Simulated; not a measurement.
**C5H12O2: molecular dynamics (part 2 of 2)**

C5H12O2; RKS BLYP-d3bj/6-31G*. The geometry comes from this level: PBE0-D4/def2-TZVP.

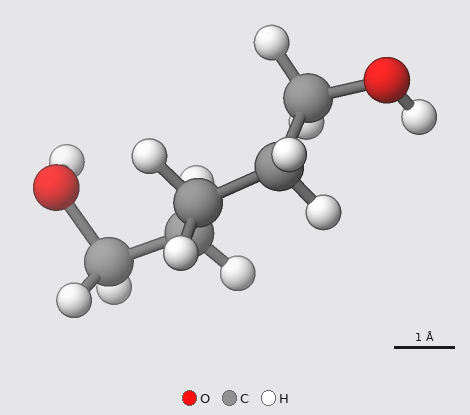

Figure 1. The geometry at step 21 of the log (ball-and-stick view, seen at a tilt).

**Trajectory as extended XYZ, continued**
```
19
Properties=species:S:1:pos:R:3:forces:R:3 step=9 time_fs=4.5 energy=-9469.49192 temperature=549.4
O     0.2473    1.8394   -2.8681   -1.4679   1.1550  -0.7176
C     0.4548    1.3183   -1.5873   -0.5650  -0.5126   2.1452
C     0.0022   -0.1729   -1.5390   -2.4522   1.0235  -1.7576
C     0.1689   -0.8134   -0.2028    0.7102  -2.1721   0.7900
C    -0.5625   -0.2647    0.9812   -2.5577   3.0985  -1.4927
C    -0.3598   -0.9034    2.2769    0.3924  -2.1227   1.7684
O     1.0652   -0.8080    2.6473   -0.6928   2.1646   1.0426
H    -0.7566    2.0055   -2.9306    1.5347  -0.2808  -0.0654
H     1.5008    1.4348   -1.2594    0.3679  -0.1418  -0.6567
H    -0.0736    1.8986   -0.7259    0.1914  -0.5203  -1.2364
H     0.2716   -0.7057   -2.4841    1.2607  -0.0941   0.8288
H    -1.1091   -0.1528   -1.8554    0.5460   0.2691   0.9805
H     1.2167   -0.7568    0.1310    0.3405  -0.4534  -0.3498
H    -0.1603   -1.8945   -0.1620    0.6383   0.4131  -0.6580
H    -1.6595   -0.0672    0.7420    0.4223  -0.9706   0.1851
H    -0.3348    0.8117    1.1382    0.6143   0.0827   0.0854
H    -1.1601   -0.4461    2.9851    1.4097  -0.7763  -0.2113
H    -0.3482   -2.0349    2.3128   -1.2712   0.7361  -0.4075
H     1.1194    0.1578    2.9316    0.5786  -0.8980  -0.2731
19
Properties=species:S:1:pos:R:3:forces:R:3 step=12 time_fs=6.0 energy=-9469.28623 temperature=466.4
O     0.2315    1.8356   -2.8557   -1.3003   1.2443  -0.3835
C     0.4617    1.3248   -1.5690    0.0237  -0.8046   1.9238
C     0.0169   -0.1757   -1.5426   -1.7691   0.5880  -2.1059
C     0.1553   -0.8266   -0.2044    1.8268  -1.7944   1.0619
C    -0.5625   -0.2703    0.9837   -2.6221   3.2132  -1.8815
C    -0.3750   -0.9094    2.2734    0.8395  -1.7795   1.8571
O     1.0730   -0.8012    2.6262   -0.9523   2.3781   1.2365
H    -0.7613    2.0295   -2.8645    1.2573  -0.2292  -0.2865
H     1.5176    1.4760   -1.2371   -0.0320  -0.2824  -0.7848
H    -0.0741    1.8711   -0.7043    0.0792  -0.3355  -1.1628
H     0.2874   -0.7348   -2.5243    0.9482   0.4886   1.7100
H    -1.0757   -0.1316   -1.8408    0.1226   0.2048   0.7315
H     1.2280   -0.7832    0.1580   -0.4840  -0.4872  -0.6810
H    -0.1777   -1.8898   -0.1581    0.4943   0.0113  -0.7185
H    -1.6496   -0.0314    0.7346    0.3191  -1.0503   0.2230
H    -0.3127    0.7982    1.1456    0.6639   0.1223   0.1198
H    -1.1686   -0.4301    2.9616    1.3489  -0.8098   0.0093
H    -0.3297   -2.0246    2.3457   -1.4699   0.3393  -0.5123
H     1.0931    0.1596    2.9451    0.7062  -1.0170  -0.3561
19
Properties=species:S:1:pos:R:3:forces:R:3 step=15 time_fs=7.5 energy=-9469.32712 temperature=519.1
O     0.2151    1.8305   -2.8418    0.0249   1.0509  -0.1775
C     0.4674    1.3312   -1.5481    0.8219  -1.1711   1.3037
C     0.0315   -0.1762   -1.5483   -0.8860   0.2630  -1.6298
C     0.1460   -0.8430   -0.2019    2.5425  -1.1947   0.9635
C    -0.5688   -0.2727    0.9843   -2.1788   2.9015  -1.9904
C    -0.3874   -0.9199    2.2706    1.2559  -0.9557   1.7524
O     1.0783   -0.7927    2.6047   -1.1224   1.6086   1.0729
H    -0.7358    2.0483   -2.8118   -0.1800   0.1016  -0.4069
H     1.5383    1.5175   -1.2260   -0.4808  -0.4437  -0.8276
H    -0.0726    1.8368   -0.6995   -0.2076   0.0519  -0.7156
H     0.3330   -0.7479   -2.5358    0.6160   0.7628   2.0087
H    -1.0403   -0.1107   -1.8174   -0.4402   0.1201   0.3311
H     1.2371   -0.8232    0.1709   -0.9660  -0.4147  -0.8083
H    -0.1861   -1.8880   -0.1637    0.2554  -0.4642  -0.7134
H    -1.6376   -0.0244    0.7253    0.0019  -0.9156   0.2097
H    -0.2832    0.7808    1.1632    0.5813   0.1931   0.0599
H    -1.1543   -0.4260    2.9506    1.0736  -0.6830   0.2700
H    -0.3434   -2.0075    2.3698   -1.4090  -0.3978  -0.5290
H     1.0881    0.1448    2.9392    0.6976  -0.4132  -0.1732
19
Properties=species:S:1:pos:R:3:forces:R:3 step=18 time_fs=9.0 energy=-9469.49614 temperature=608.4
O     0.1984    1.8279   -2.8278    1.6328   0.6574  -0.1247
C     0.4743    1.3344   -1.5257    1.2596  -1.5754   0.1122
C     0.0460   -0.1748   -1.5573   -0.0622   0.0334  -0.6181
C     0.1415   -0.8622   -0.1981    2.5821  -0.6521   0.5656
C    -0.5828   -0.2698    0.9803   -1.0221   2.2822  -1.7425
C    -0.3977   -0.9320    2.2671    1.9689  -0.5124   1.1603
O     1.0807   -0.7818    2.5852   -1.3069   0.1845   0.6122
H    -0.7134    2.0636   -2.7681   -1.8159   0.5613  -0.3719
H     1.5451    1.5479   -1.2272   -0.5046  -0.4893  -0.6764
H    -0.0801    1.8036   -0.7146   -0.6081   0.5388   0.1132
H     0.3923   -0.7528   -2.5164    0.3058   0.8354   1.8260
H    -1.0113   -0.0859   -1.7900   -0.9327   0.0031  -0.0986
H     1.2343   -0.8748    0.1702   -1.0560  -0.3094  -0.7306
H    -0.2032   -1.8929   -0.1934    0.0703  -0.7307  -0.5980
H    -1.6255   -0.0351    0.7160   -0.5945  -0.5594   0.1007
H    -0.2345    0.7631    1.1822    0.2791   0.1393  -0.0907
H    -1.1126   -0.4436    2.9442    0.3302  -0.1858   0.8635
H    -0.3878   -2.0044    2.3771   -1.1198  -0.8349  -0.5125
H     1.0923    0.1269    2.9238    0.5940   0.6141   0.2101
19
Properties=species:S:1:pos:R:3:forces:R:3 step=21 time_fs=10.5 energy=-9469.73512 temperature=675.2
O     0.1845    1.8276   -2.8137    1.2088   0.7507  -0.1356
C     0.4796    1.3343   -1.5037    0.9424  -1.7560  -0.9373
C     0.0597   -0.1722   -1.5638   -0.2906   0.0833   0.5644
C     0.1387   -0.8851   -0.1935    1.9729  -0.2484   0.0329
C    -0.6014   -0.2634    0.9744    0.2861   1.5472  -1.2367
C    -0.4054   -0.9464    2.2648    2.5827  -0.5013   0.4465
O     1.0815   -0.7687    2.5669   -1.4456  -1.0015   0.2218
H    -0.7289    2.0890   -2.7417   -1.2843   0.4374  -0.3319
H     1.5377    1.5616   -1.2410   -0.1474  -0.3710  -0.3491
H    -0.1095    1.7809   -0.7327   -0.7300   0.8154   0.7519
H     0.4505   -0.7412   -2.4699    0.1621   0.5972   1.1364
H    -1.0101   -0.0613   -1.7648   -0.5630  -0.1921  -0.3379
H     1.2164   -0.9322    0.1532   -0.7086  -0.2147  -0.4336
H    -0.2274   -1.9075   -0.2305   -0.0256  -0.6817  -0.4565
H    -1.6297   -0.0617    0.7066   -1.0211  -0.1414  -0.0085
H    -0.1807    0.7472    1.2061   -0.2127  -0.0611  -0.3510
H    -1.0680   -0.4673    2.9488   -0.4307   0.3894   1.4895
H    -0.4535   -2.0202    2.3788   -0.6889  -0.6723  -0.5310
H     1.1076    0.1213    2.9144    0.3936   1.2209   0.4657
19
Properties=species:S:1:pos:R:3:forces:R:3 step=24 time_fs=12.0 energy=-9469.87504 temperature=740.2
O     0.1767    1.8284   -2.8008   -0.6640   1.2970  -0.1307
C     0.4844    1.3306   -1.4856   -0.5983  -1.3099  -0.8769
C     0.0702   -0.1699   -1.5682   -1.0290   0.5445   2.1732
C     0.1366   -0.9097   -0.1890    0.3529  -0.1880  -0.7144
C    -0.6200   -0.2566    0.9667    1.1766   0.9067  -0.6456
C    -0.4070   -0.9622    2.2652    2.4893  -0.4047  -0.0764
O     1.0804   -0.7599    2.5489   -1.4329  -1.2082   0.2269
H    -0.7759    2.1107   -2.7191    0.7223  -0.1811  -0.4300
H     1.5222    1.5689   -1.2578    0.4541  -0.1576   0.0626
H    -0.1730    1.7754   -0.7373    0.0828   0.4681   0.3977
H     0.5138   -0.7141   -2.3990    0.3241  -0.0824  -0.1829
H    -1.0189   -0.0419   -1.7401    0.0320  -0.4217  -0.5701
H     1.1782   -0.9906    0.1184    0.4109  -0.2096   0.1424
H    -0.2625   -1.9345   -0.2679    0.0762  -0.1641  -0.2979
H    -1.6518   -0.0906    0.6990   -0.9516   0.1360  -0.0285
H    -0.1345    0.7354    1.2186   -0.7227  -0.2880  -0.5861
H    -1.0302   -0.4853    2.9685   -0.7602   0.6852   1.7108
H    -0.5431   -2.0428    2.3669   -0.1306  -0.2293  -0.5115
H     1.1206    0.1309    2.9126    0.1680   0.8072   0.3376
19
Properties=species:S:1:pos:R:3:forces:R:3 step=27 time_fs=13.5 energy=-9469.71934 temperature=661.0
O     0.1710    1.8328   -2.7880   -1.4778   1.5066  -0.1683
C     0.4875    1.3235   -1.4704   -2.3233  -0.6998  -0.6116
C     0.0777   -0.1685   -1.5712   -1.6573   0.9936   3.4760
C     0.1353   -0.9349   -0.1895   -1.2871   0.0762  -1.3407
C    -0.6357   -0.2485    0.9556    1.3581   0.1042  -0.1976
C    -0.4054   -0.9825    2.2644    1.2924   0.4976   0.3390
O     1.0753   -0.7563    2.5326   -1.1820  -0.4419   0.6364
H    -0.8060    2.1275   -2.7042    1.6795  -0.5059  -0.4508
H     1.5037    1.5781   -1.2631    1.1019   0.0260   0.3775
H    -0.2335    1.7787   -0.7352    0.9752   0.0286  -0.0672
H     0.5860   -0.6881   -2.3338    0.5635  -0.7160  -1.3346
H    -1.0279   -0.0359   -1.7170    0.5194  -0.5974  -0.8402
H     1.1483   -1.0480    0.0803    1.5564  -0.2830   0.6700
H    -0.2942   -1.9544   -0.3226    0.1459   0.1751  -0.0694
H    -1.6869   -0.1117    0.6829   -0.3199   0.2641   0.0996
H    -0.0979    0.7171    1.2172   -1.0615  -0.2650  -0.7134
H    -1.0079   -0.4872    3.0172   -0.2314   0.1904   0.8000
H    -0.6388   -2.0649    2.3393    0.4496   0.2021  -0.4053
H     1.1276    0.1586    2.9175   -0.1016  -0.5554  -0.1993
19
Properties=species:S:1:pos:R:3:forces:R:3 step=30 time_fs=15.0 energy=-9469.56872 temperature=594.3
O     0.1664    1.8407   -2.7779   -1.2480   1.3233  -0.0644
C     0.4854    1.3157   -1.4566   -2.7980  -0.1169  -0.4940
C     0.0802   -0.1655   -1.5691   -0.9890   0.3517   3.0749
C     0.1324   -0.9585   -0.1943   -1.5203   0.0781  -1.5095
C    -0.6479   -0.2387    0.9417    0.9430  -1.1180   0.1452
C    -0.4010   -1.0024    2.2629    0.0641   1.4101   0.8588
O     1.0692   -0.7543    2.5194   -0.8765  -0.2678   0.7556
H    -0.8049    2.1339   -2.6892    1.5150  -0.4578  -0.4437
H     1.4996    1.5861   -1.2536    1.0202   0.0003   0.4516
H    -0.2706    1.7764   -0.7281    1.4069  -0.1618  -0.2787
H     0.6681   -0.6848   -2.3023   -0.0556  -0.3494  -0.9692
H    -1.0291   -0.0459   -1.7068    0.6510  -0.6427  -1.0518
H     1.1531   -1.1143    0.0517    1.2307  -0.1788   0.7414
H    -0.3216   -1.9746   -0.3829    0.2342   0.5498   0.1932
H    -1.7267   -0.1232    0.6744    0.4417   0.3019   0.2032
H    -0.0850    0.6863    1.1986   -0.9588   0.3096  -0.6286
H    -0.9830   -0.4882    3.0813    0.2546  -0.4391  -0.3220
H    -0.7192   -2.0838    2.2941    0.9583   0.5914  -0.2071
H     1.1256    0.1694    2.9248   -0.2736  -1.1835  -0.4548
```

The run was set up as follows.

**The input**
```yaml
crystal:
  periodic: [false, false, false]
  atoms:
    - {symbol: O, position_ang: [0.292697, 1.845405, -2.911909]}
    - {symbol: C, position_ang: [0.438458, 1.293190, -1.619755]}
    - {symbol: C, position_ang: [-0.065296, -0.135088, -1.529834]}
    - {symbol: C, position_ang: [0.199797, -0.801380, -0.186348]}
    - {symbol: C, position_ang: [-0.591601, -0.218724, 0.975109]}
    - {symbol: C, position_ang: [-0.314975, -0.917320, 2.293072]}
    - {symbol: O, position_ang: [1.033332, -0.815367, 2.705189]}
    - {symbol: H, position_ang: [-0.639737, 1.827954, -3.142059]}
    - {symbol: H, position_ang: [1.510884, 1.319883, -1.405894]}
    - {symbol: H, position_ang: [-0.055764, 1.928396, -0.871961]}
    - {symbol: H, position_ang: [0.416774, -0.708822, -2.327376]}
    - {symbol: H, position_ang: [-1.143428, -0.150639, -1.741705]}
    - {symbol: H, position_ang: [1.268500, -0.750637, 0.045838]}
    - {symbol: H, position_ang: [-0.038341, -1.867807, -0.266309]}
    - {symbol: H, position_ang: [-1.666221, -0.288923, 0.764866]}
    - {symbol: H, position_ang: [-0.375676, 0.850505, 1.092907]}
    - {symbol: H, position_ang: [-0.990158, -0.533293, 3.070021]}
    - {symbol: H, position_ang: [-0.509849, -1.989293, 2.195630]}
    - {symbol: H, position_ang: [1.230590, 0.111989, 2.860528]}
basis:
  gaussian: {orbitals: "6-31G*"}
hamiltonian: {xc: {name: BLYP}, dispersion: d3bj}
md: {timestep: 0.5 fs, n_steps: 30, ensemble: nvt_langevin, temperature: 1000, initial_velocities: maxwell_boltzmann, friction: 0.01, seed: 585}
```

Command:
```bash
dft run in.yaml --threads 2 --pin off --events-out ev --progress --plain --max-ram 31744MiB --backend cpu
```

**Summary**

| quantity | value |
| --- | --- |
| outcome | finished |
| mean temperature over the second half | 644 K |
| trajectory | 30 steps, 15 fs |
| ensemble | nvt_langevin |
| temperature in the input | 1000 K |
| time step | 0.5 fs |
| potential energy (last step) | −9469.5690 eV |
| mean-field energy (last step) | −9468.7665 eV |
| dispersion energy (last step) | −0.8025 eV |
| SCF solution under orbital rotations (last step) | stable |
| largest force (length of the vector) (last step) | 3.249 eV/Å |
| dipole moment (last step) | 2.82 D |
| hardware | 2 CPU threads, shared host |
| wall time | 82 s (CPU time 2.5 min) |
| peak memory | 0.9 GiB |

**Remarks**

So short a trajectory is not equilibrated. The logged temperature at the start can lie below the typed one, since it is counted over all degrees of freedom. The mean temperature stays far from the 1000 K of the thermostat over the second half: the run isn't equilibrated.

Hardware: 2 threads of AMD EPYC 7R13. The machine was shared, and the program was a development build.
